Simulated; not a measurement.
# SnO2 monolayer (2H): following an unstable mode, part 2 of 3

Aim: this structure of SnO2 monolayer (2H) is to be tested for unstable modes, and one is followed downhill.

DFT PBE, scalar-relativistic, plane waves, PAW.

So far, highest frequency on the path or at a solved wavevector (cm⁻¹): step 2 (phonons on a q mesh) 619. Also lowest frequency on the path (cm⁻¹): step 2 -74.8.

### Step 6. Relaxing from the distorted cell

Starting from the lowest point found, all atoms and the cell are let go, so that strain and other modes of the same symmetry can join in.

File input.yaml:

```yaml
crystal:
  lattice:
    - [3.1019443762, 0.0, 0.0]
    - [-1.5509721881, 2.6863626309, 0.0]
    - [0.0, 0.0, 28.7]
  atoms:
    - { symbol: Sn, position: [0.3333333333, 0.6666666667, 0.3484320557] }
    - { symbol: O, position: [0.670774013, 0.360930804, 0.3913020119] }
    - { symbol: O, position: [0.6625593203, 0.3057358627, 0.3055620995] }
  periodic: [true, true, false]
kpoints:
  mp_grid: { grid: [12, 12, 1] }
hamiltonian:
  xc: pbe
scf:
  occupations: { method: fixed }
output:
  forces: true
  stress: true
  eigenvalues: true
  write_density: true
  write_potential: true
  elf: true
  volumetric_format: npy
relax:
  adjacent_minimum: "off"
  f_tol: 0.002
  max_steps: 120
  cell: { stress_2d_tol: 0.005 }
```

The run is started by

```bash
> dft run input.yaml --threads 4 --pin off --max-ram 14336MiB --backend cpu --events-out ev --progress --plain --runs-dir out
```

Numbers of over 12 decimals in the logs are rounded to 6 here.

The program printed:

```text
[...]
Crystal: 3 atoms, lattice volume = 239.156 Å³
Basis set: ecut = 420 eV, 4631 PW (Γ), exchange–correlation on 48×48×384 points (8 copies of the dense FFT grid, shifted against one another)
Bands: 17, of which v1, the nominal top of the filled ones, is band 13 counted from 1 (12 counted from 0)
Symmetry: 1 space group operations
[...]
k-points: 74 of 144 (time reversal used)
[...]
SCF iter   1: F=—  HF=-7157.064593 eV  |F-HF|=—  |Δ(HF+E_count)|=         —  Δρ=2.45e-3  dr2=1.03e-2  ethr=1.77e-3  ⟨swp⟩=7.5  Hψ=8108  notcnv=0  defer=147
[...]
SCF iter  11: F=-7157.061925 eV  HF=-7157.061925 eV  |F-HF|=1.27e-11  |Δ(HF+E_count)|=  8.78e-10  Δρ=1.51e-7  dr2=4.17e-11  ethr=1.18e-12  ⟨swp⟩=8.9  Hψ=9965  notcnv=0
SCF 1 converged in 11 iterations: F = -7157.061925 eV  dr2 = 4.17e-11
[...]
relax step   1: F+E_penalty+E_count = -7157.06192524 eV  Δ(F+E_penalty+E_count) = +0.000e0 eV  max|allowed force component| = 7.394e-2 eV/Å  Δτ_max = 0.0000 Å  P = +0.311 N/m  Ω = 239.156 Å³  fix = [c, alpha, beta]  reactions: c +0.000 N/m; alpha +0.000, beta +0.000 N/m/rad  (11 SCF iters, dr2 threshold 1.00e-7 eV, accepted)
Crystal: 3 atoms, lattice volume = 240.333 Å³
Basis set: ecut = 420 eV, 4643 PW (Γ), exchange–correlation on 48×48×384 points (8 copies of the dense FFT grid, shifted against one another)
[...]
iter 1 solved again at ethr=5.39e-7 eV; its pass at ethr=3.10e-3 eV (dr2=1.40e-4 eV) is discarded
[...]
SCF iter   6: F=-7157.061333 eV  HF=-7157.061333 eV  |F-HF|=8.94e-9  |Δ(HF+E_count)|=   8.90e-8  Δρ=4.37e-6  dr2=1.35e-8  ethr=1.15e-9  ⟨swp⟩=15.5  Hψ=12041  notcnv=0
SCF 2 converged in 6 iterations: F = -7157.061333 eV  dr2 = 1.35e-8
relax step   2: F+E_penalty+E_count = -7157.06133326 eV  Δ(F+E_penalty+E_count) = +5.920e-4 eV  max|allowed force component| = 7.599e-2 eV/Å  Δτ_max = 0.0051 Å  P = -0.142 N/m  Ω = 240.333 Å³  energy of the carried Pulay correction = -9.739e-4 eV  fix = [c, alpha, beta]  reactions: c +0.000 N/m; alpha -0.000, beta -0.000 N/m/rad  (6 SCF iters, dr2 threshold 3.00e-7 eV, accepted)
Crystal: 3 atoms, lattice volume = 240.170 Å³
[...]
SCF iter   6: F=-7157.062115 eV  HF=-7157.062115 eV  |F-HF|=4.88e-8  |Δ(HF+E_count)|=   7.30e-8  Δρ=1.13e-5  dr2=1.53e-7  ethr=1.15e-9  ⟨swp⟩=25.3  Hψ=19426  notcnv=0
SCF 3 converged in 6 iterations: F = -7157.062115 eV  dr2 = 1.53e-7
relax step   3: F+E_penalty+E_count = -7157.06211453 eV  Δ(F+E_penalty+E_count) = -7.813e-4 eV  max|allowed force component| = 3.853e-2 eV/Å  Δτ_max = 0.0047 Å  P = -0.104 N/m  Ω = 240.170 Å³  energy of the carried Pulay correction = -8.397e-4 eV  fix = [c, alpha, beta]  reactions: c +0.000 N/m; alpha +0.000, beta -0.000 N/m/rad  (6 SCF iters, dr2 threshold 3.00e-7 eV, accepted)
[... from here on, the SCF cycles and remarks between the steps are left out ...]
relax step   4: F+E_penalty+E_count = -7157.06453169 eV  Δ(F+E_penalty+E_count) = -2.417e-3 eV  max|allowed force component| = 6.237e-2 eV/Å  Δτ_max = 0.0329 Å  P = +0.369 N/m  Ω = 239.805 Å³  energy of the carried Pulay correction = -5.379e-4 eV  fix = [c, alpha, beta]  reactions: c -0.000 N/m; alpha +0.000, beta +0.000 N/m/rad  (9 SCF iters, dr2 threshold 9.28e-8 eV, accepted)
relax step   5: F+E_penalty+E_count = -7157.08794742 eV  Δ(F+E_penalty+E_count) = -2.342e-2 eV  max|allowed force component| = 1.884e-1 eV/Å  Δτ_max = 0.1953 Å  P = +3.401 N/m  Ω = 240.295 Å³  energy of the carried Pulay correction = -9.429e-4 eV  fix = [c, alpha, beta]  reactions: c -0.000 N/m; alpha +0.000, beta -0.000 N/m/rad  (9 SCF iters, dr2 threshold 3.00e-7 eV, accepted)
relax step   6: F+E_penalty+E_count = -7157.16516582 eV  Δ(F+E_penalty+E_count) = -7.722e-2 eV  max|allowed force component| = 7.347e-1 eV/Å  Δτ_max = 0.1979 Å  P = +5.232 N/m  Ω = 245.567 Å³  energy of the carried Pulay correction = -5.248e-3 eV  fix = [c, alpha, beta]  reactions: c -0.000 N/m; alpha -0.000, beta +0.000 N/m/rad  (11 SCF iters, dr2 threshold 3.00e-7 eV, accepted)
relax step   7: F+E_penalty+E_count = -7157.31663420 eV  Δ(F+E_penalty+E_count) = -1.515e-1 eV  max|allowed force component| = 9.145e-1 eV/Å  Δτ_max = 0.1956 Å  P = +4.940 N/m  Ω = 253.745 Å³  energy of the carried Pulay correction = -1.174e-2 eV  fix = [c, alpha, beta]  reactions: c -0.000 N/m; alpha -0.000, beta +0.000 N/m/rad  (10 SCF iters, dr2 threshold 3.00e-7 eV, accepted)
relax step   8: F+E_penalty+E_count = -7157.48428484 eV  Δ(F+E_penalty+E_count) = -1.677e-1 eV  max|allowed force component| = 1.186e0 eV/Å  Δτ_max = 0.1762 Å  P = -0.609 N/m  Ω = 271.205 Å³  energy of the carried Pulay correction = -2.492e-2 eV  fix = [c, alpha, beta]  reactions: c +0.000 N/m; alpha +0.000, beta +0.000 N/m/rad  (11 SCF iters, dr2 threshold 3.00e-7 eV, accepted)
relax step   9: F+E_penalty+E_count = -7157.80568015 eV  Δ(F+E_penalty+E_count) = -3.214e-1 eV  max|allowed force component| = 1.232e0 eV/Å  Δτ_max = 0.2000 Å  P = -3.293 N/m  Ω = 275.164 Å³  energy of the carried Pulay correction = -2.778e-2 eV  fix = [c, alpha, beta]  reactions: c -0.000 N/m; alpha +0.000, beta +0.000 N/m/rad  (11 SCF iters, dr2 threshold 3.00e-7 eV, accepted)
relax step  10: F+E_penalty+E_count = -7158.35466205 eV  Δ(F+E_penalty+E_count) = -5.490e-1 eV  max|allowed force component| = 6.429e-1 eV/Å  Δτ_max = 0.2000 Å  P = -4.346 N/m  Ω = 268.127 Å³  energy of the carried Pulay correction = -2.266e-2 eV  fix = [c, alpha, beta]  reactions: c -0.000 N/m; alpha +0.000, beta +0.000 N/m/rad  (10 SCF iters, dr2 threshold 3.00e-7 eV, accepted)
relax step  11: F+E_penalty+E_count = -7158.49557710 eV  Δ(F+E_penalty+E_count) = -1.409e-1 eV  max|allowed force component| = 9.864e-2 eV/Å  Δτ_max = 0.0610 Å  P = -0.679 N/m  Ω = 258.894 Å³  energy of the carried Pulay correction = -1.573e-2 eV  fix = [c, alpha, beta]  reactions: c +0.000 N/m; alpha +0.000, beta +0.000 N/m/rad  (10 SCF iters, dr2 threshold 3.00e-7 eV, accepted)
relax step  12: F+E_penalty+E_count = -7158.49821886 eV  Δ(F+E_penalty+E_count) = -2.642e-3 eV  max|allowed force component| = 5.563e-3 eV/Å  Δτ_max = 0.0032 Å  P = -0.004 N/m  Ω = 257.596 Å³  energy of the carried Pulay correction = -1.473e-2 eV  fix = [c, alpha, beta]  reactions: c -0.000 N/m; alpha +0.000, beta +0.000 N/m/rad  (6 SCF iters, dr2 threshold 3.00e-7 eV, accepted)
relax step  13: F+E_penalty+E_count = -7158.49820977 eV  Δ(F+E_penalty+E_count) = +9.087e-6 eV  max|allowed force component| = 9.467e-4 eV/Å  Δτ_max = 0.0005 Å  P = +0.003 N/m  Ω = 257.613 Å³  energy of the carried Pulay correction = -1.474e-2 eV  fix = [c, alpha, beta]  reactions: c -0.000 N/m; alpha -0.000, beta -0.000 N/m/rad  (6 SCF iters, dr2 threshold 1.93e-9 eV, accepted)
relax step  14: F+E_penalty+E_count = -7158.52084465 eV  Δ(F+E_penalty+E_count) = -2.263e-2 eV  max|allowed force component| = 1.757e-3 eV/Å  Δτ_max = 0.0000 Å  P = +0.421 N/m  Ω = 257.613 Å³  fix = [c, alpha, beta]  reactions: c +0.000 N/m; alpha -0.000, beta -0.000 N/m/rad  stress off target by 4.22e-1 N/m on what of the cell is left free  SCF on the basis re-selected at this cell (its energy is not comparable with the rows above)  (10 SCF iters)
relax step  15: F+E_penalty+E_count = -7158.52049678 eV  Δ(F+E_penalty+E_count) = +3.479e-4 eV  max|allowed force component| = 2.606e-3 eV/Å  Δτ_max = 0.0034 Å  P = +0.027 N/m  Ω = 258.795 Å³  energy of the carried Pulay correction = -9.086e-4 eV  fix = [c, alpha, beta]  reactions: c +0.000 N/m; alpha -0.000, beta -0.000 N/m/rad  (6 SCF iters, dr2 threshold 2.87e-7 eV, accepted)
relax step  16: F+E_penalty+E_count = -7158.52045398 eV  Δ(F+E_penalty+E_count) = +4.280e-5 eV  max|allowed force component| = 2.970e-5 eV/Å  Δτ_max = 0.0000 Å  P = +0.002 N/m  Ω = 258.854 Å³  energy of the carried Pulay correction = -9.533e-4 eV  fix = [c, alpha, beta]  reactions: c +0.000 N/m; alpha -0.000, beta -0.000 N/m/rad  (5 SCF iters, dr2 threshold 1.22e-9 eV, accepted)
relax step  17: F+E_penalty+E_count = -7158.52139020 eV  Δ(F+E_penalty+E_count) = -9.362e-4 eV  max|allowed force component| = 4.131e-5 eV/Å  Δτ_max = 0.0000 Å  P = +0.019 N/m  Ω = 258.854 Å³  fix = [c, alpha, beta]  reactions: c +0.000 N/m; alpha -0.000, beta -0.000 N/m/rad  stress off target by 1.96e-2 N/m on what of the cell is left free  SCF on the basis re-selected at this cell (its energy is not comparable with the rows above)  (8 SCF iters)
relax step  18: F+E_penalty+E_count = -7158.52134874 eV  Δ(F+E_penalty+E_count) = +4.146e-5 eV  max|allowed force component| = 3.597e-5 eV/Å  Δτ_max = 0.0002 Å  P = +0.001 N/m  Ω = 258.909 Å³  energy of the carried Pulay correction = -4.272e-5 eV  fix = [c, alpha, beta]  reactions: c +0.000 N/m; alpha -0.000, beta -0.000 N/m/rad  (6 SCF iters, dr2 threshold 6.17e-10 eV, accepted)
[...]
SCF iter   1: F=—  HF=-7158.521361 eV  |F-HF|=—  |Δ(HF+E_count)|=         —  Δρ=8.45e-7  dr2=1.35e-9  ethr=1.07e-7  ⟨swp⟩=6.9  Hψ=14194  notcnv=0  defer=148
eigensolver tolerance schedule: the retry pair's looser diagonalisation over-reported the residual by 20532.48 of it (diagonalisation noise at 2.40 of the residual, at the tolerance the schedule requests for it); recorded, not acted on — ethr = c·dr2/N_el stays at c = 1.0e-1
[...]
SCF iter   2: F=—  HF=-7158.521373 eV  |F-HF|=—  |Δ(HF+E_count)|=   1.17e-5  Δρ=9.05e-7  dr2=2.79e-9  ethr=5.19e-12  ⟨swp⟩=7.3  Hψ=5694  notcnv=0  defer=148
[...]
SCF iter   8: F=-7158.521373 eV  HF=-7158.521373 eV  |F-HF|=3.09e-11  |Δ(HF+E_count)|=  7.28e-12  Δρ=6.04e-9  dr2=8.87e-14  ethr=1.00e-12  ⟨swp⟩=24.2  Hψ=12444  notcnv=0
SCF 19 converged in 8 iterations: F = -7158.521373 eV  dr2 = 8.87e-14
relax step  19: F+E_penalty+E_count = -7158.52137315 eV  Δ(F+E_penalty+E_count) = -2.442e-5 eV  max|allowed force component| = 5.672e-5 eV/Å  Δτ_max = 0.0000 Å  P = +0.002 N/m  Ω = 258.909 Å³  fix = [c, alpha, beta]  reactions: c +0.000 N/m; alpha -0.000, beta -0.000 N/m/rad  stress off target by 1.71e-3 N/m on what of the cell is left free  SCF on the basis re-selected at this cell (its energy is not comparable with the rows above)  (8 SCF iters)
[...]
WARN: The output density's exchange-correlation potential varies sharply where the density is thin. Do not read a vacuum level from v_tot or v_xc, or from such a field of the output density. On a cell that repeats whose density bears no net charge and no dipole along the vacuum's axis use v_es (v_loc + v_h of the components); under efield.dipole_correction with no amplitude use v_es + v_field, which holds any externa [...]
SCF converged after 8 iterations
Free energy (F): -7158.521373 eV
[...]
Internal energy: -7158.521373 eV  (E = F + TS)
E sigma→0 (E₀):  -7158.521373 eV
Fermi energy:    -8.318917 eV
[...]
--- Forces (eV/Å), atoms counted from 1 ---
  atom   1  Sn     0.00000968    -0.00000528    -0.00001676
  atom   2  O     -0.00001593     0.00000041    -0.00004000
  atom   3  O      0.00000626     0.00000487     0.00005670
  max |Σ_I F_I| component: 6.48e-8 eV/Å
--- 2D stress c σ (N/m, compression-positive) ---
        0.001693       0.000013       0.000000
        0.000013       0.001699       0.000000
        0.000000       0.000000       0.000000
  P = ½ c Tr σ = 0.0017 N/m
--- Band table (eV; the first three rows and the last of 74) ---
  k-point 0: bands = [... 9 lower, -9.4747, -9.0394, -9.0394, -8.8763, -5.7052, -2.5648, -0.2260, -0.2141]
  k-point 1: bands = [... 9 lower, -9.6670, -9.2611, -8.9461, -8.6733, -5.3590, -2.3170, -0.1226, -0.0758]
  k-point 2: bands = [... 9 lower, -10.0459, -9.4671, -8.8300, -8.5450, -4.5768, -1.7379, 0.1481, 0.3403]
  k-point 73: bands = [... 9 lower, -11.1674, -9.4669, -8.6912, -8.4420, -2.9287, -0.8836, 2.0798, 3.1755]
--- Relaxed structure (16 steps of the walk, 16 accepted, 3 SCFs on fresh bases) ---
  F+E_penalty+E_count = -7158.52137315 eV   max|allowed force component| = 5.672e-5 eV/Å   (the final SCF, on the basis selected at the relaxed cell)
  cell:  # Å, volume = 258.9094 Å³
    - [3.227510, -4.976960695984265e-7, 0]
    - [-1.613756, 2.795106, 0]
    - [0, 0, 28.7]
  atoms:
    - { symbol: Sn, position: [0.222222, 0.444445, 0.348432] }
    - { symbol: O, position: [0.888889, 0.777778, 0.383682] }
    - { symbol: O, position: [0.555555, 0.111111, 0.313182] }
```

Run time: 3.8 min. Hardware: 4 threads of Arm Neoverse V1, shared host; peak memory 0.79 GiB; 15 min of CPU time.

Relaxation path:

```csv
step,energy less that of the first step (eV),largest force component (eV/Å),volume (Å³)
1,0.0000,0.0739,239.16
2,0.0006,0.0760,240.33
3,-0.0002,0.0385,240.17
4,-0.0026,0.0624,239.80
5,-0.0260,0.1884,240.29
6,-0.1032,0.7347,245.57
7,-0.2547,0.9145,253.75
8,-0.4224,1.1856,271.21
9,-0.7438,1.2324,275.16
10,-1.2927,0.6429,268.13
11,-1.4337,0.0986,258.89
12,-1.4363,0.0056,257.60
13,-1.4363,0.0009,257.61
14*,-1.4589,0.0018,257.61
15,-1.4586,0.0026,258.80
16,-1.4585,0.0000,258.85
17*,-1.4595,0.0000,258.85
18,-1.4594,0.0000,258.91
19*,-1.4594,0.0001,258.91
```

Relaxation steps marked * repeat the geometry before them on a plane-wave basis chosen anew for their cell, so energy and pressure can jump there.

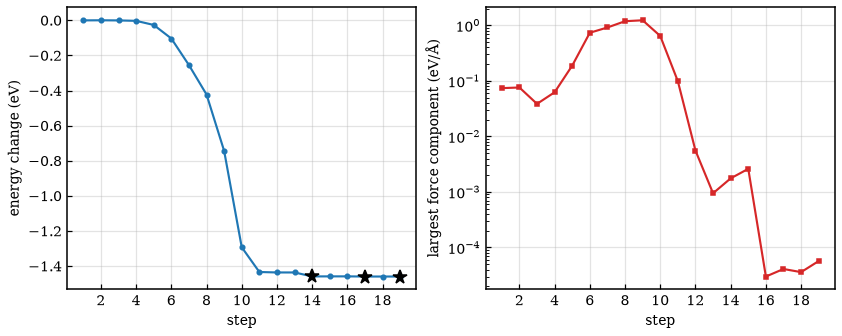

Energy and largest force along the relaxation. Stars mark steps on a basis chosen anew.

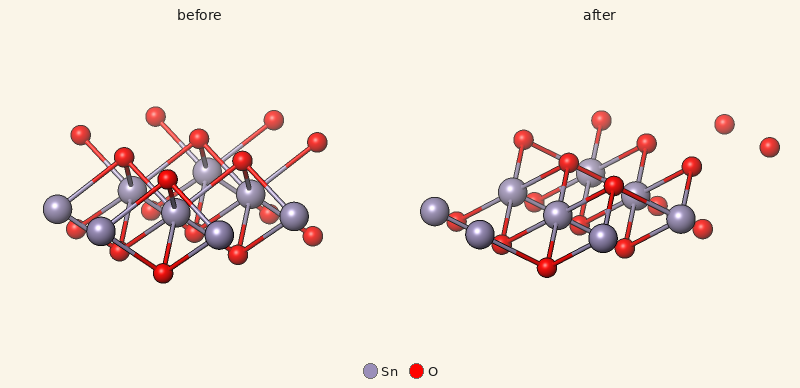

Before and after, at one scale. Bonds to atoms that aren't drawn are left out.

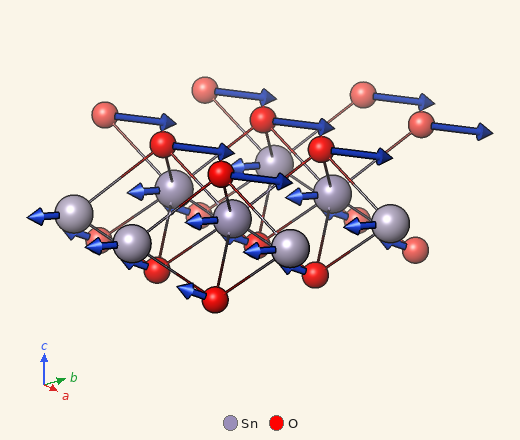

Displacements in the relaxation, exaggerated, measured against the changing cell; the longest in the cell stands for 1.19 Å. 2×2×1 cells are drawn. Some periodic images of atoms are drawn too.

| cell as run | before | after | change |
| --- | --- | --- | --- |
| a (Å) | 3.102 | 3.228 | +4.0 % |
| b (Å) | 3.102 | 3.228 | +4.0 % |

The atoms that moved most (Å, along periodic axes as changes of fractional coordinates times the final cell, across vacuum about the mean position):

```
atom      dx      dy      dz  length
  O2   0.031   1.165  -0.219   1.186
 Sn1   0.000  -0.621   0.000   0.621
  O3  -0.031  -0.544   0.219   0.587
```

Final coordinates:

```cif
data_structure
_symmetry_space_group_name_H-M 'P 1'
_symmetry_Int_Tables_number 1
_cell_length_a 3.2275
_cell_length_b 3.2275
_cell_length_c 28.7000
_cell_angle_alpha 90.000
_cell_angle_beta 90.000
_cell_angle_gamma 120.000
_cell_volume 258.91
loop_
_atom_site_label
_atom_site_type_symbol
_atom_site_fract_x
_atom_site_fract_y
_atom_site_fract_z
_atom_site_occupancy
Sn1 Sn 0.22222 0.44444 0.34843 1
O2 O 0.88889 0.77778 0.38368 1
O3 O 0.55556 0.11111 0.31318 1
```

Numbers from this step:

```yaml
gap_on_the_k_mesh: 2.614 eV
area_per_atom: 3.007 Å²
```

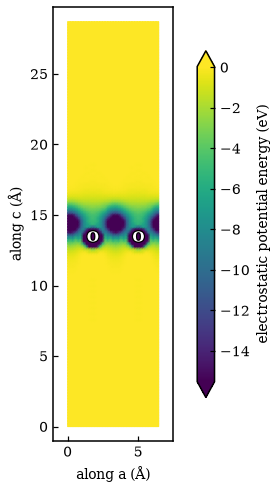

Electrostatic potential energy in the ac plane at fractional y = 0.111, with atoms of O within 0.2 Å of it. With pseudopotentials it is smooth inside the atoms' cores, unlike the true potential.

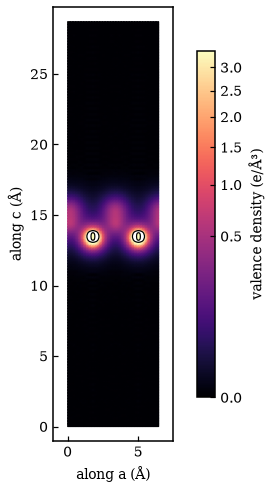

Valence density in the ac plane at fractional y = 0.111, with atoms of O within 0.2 Å of it. It is the smooth field of the valence electrons, not physical close to the nuclei. The colour scale is stretched toward low values.

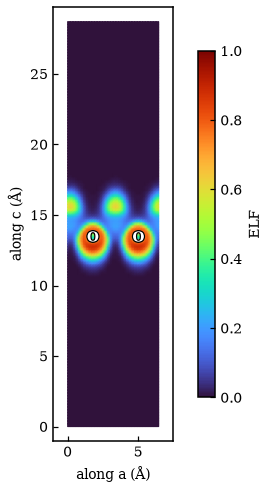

ELF in the ac plane at fractional y = 0.111, with atoms of O within 0.2 Å of it. It is the smooth field of the valence electrons, not physical close to the nuclei.

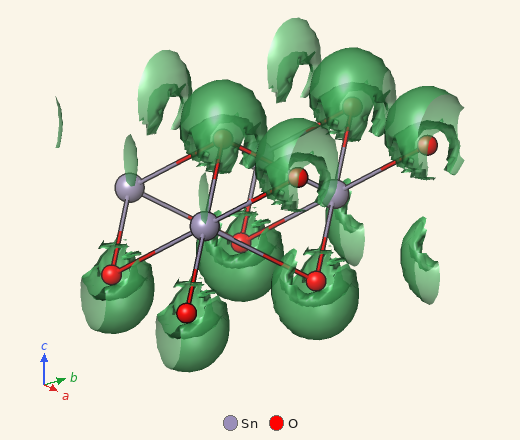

Surface of ELF = 0.8. 2×2×1 cells are drawn.

The distorted start has space group P1; the relaxation ends in P-3m1.

### Step 7. The new phase in its own primitive cell

The relaxed structure is symmetrised, reduced to its primitive cell and relaxed tightly, as its phonons need.

File input.yaml:

```yaml
crystal:
  lattice:
    - [3.2275103188, -4.977e-07, 0.0]
    - [-1.6137555904, 2.7951060068, 0.0]
    - [0.0, 0.0, 28.7]
  atoms:
    - { symbol: Sn, position: [0.2222221199, 0.4444445388, 0.348432071] }
    - { symbol: O, position: [0.8888892955, 0.777777803, 0.3836824331] }
    - { symbol: O, position: [0.5555552512, 0.1111109916, 0.313181663] }
  periodic: [true, true, false]
kpoints:
  mp_grid: { grid: [9, 9, 1] }
hamiltonian:
  xc: pbe
scf:
  occupations: { method: fixed }
output:
  forces: true
  stress: true
  eigenvalues: true
relax:
  adjacent_minimum: "off"
  f_tol: 0.001
  max_steps: 60
  cell: { stress_2d_tol: 0.002 }
```

The program printed:

```text
[...]
--- Relaxed structure (2 steps of the walk, 2 accepted, 1 SCFs on fresh bases) ---
[...]
cell:  # Å, volume = 258.9156 Å³
    - [3.227549, -1.2034016253092647e-11, 0]
    - [-1.613775, 2.795140, 0]
    - [0, 0, 28.7]
  atoms:
    - { symbol: Sn, position: [0.222222, 0.444444, 0.348432] }
    - { symbol: O, position: [0.888889, 0.777778, 0.383682] }
    - { symbol: O, position: [0.555556, 0.111111, 0.313182] }
[key lines of the parts left out:]
SCF converged after 6 iterations
Free energy (F): -7158.521403 eV
Fermi energy:    -8.324964 eV
P = ½ c Tr σ = 0.0002 N/m
```

It took 4 s on 4 threads; peak memory 0.53 GiB.

Little changed from the start: no atom moved by 0.005 Å and no cell edge by 0.1 %.

This step gave:

```
gap on the k-mesh  : 2.620 eV
direct gap on mesh : 3.171 eV
```

The largest force component left is 0.12 meV/Å, within the tolerances set.

[end of part 2 of 3]

[Logs are printed without paths, hosts, clocks, repeated set-up lines and the standing remarks that a program may print on its own settings, such as how far it seeks lower states.]

[Hosts, paths, dates, database ids (printed as entryN), source tags and the programs' standing remarks are cut or masked in the printed files.]
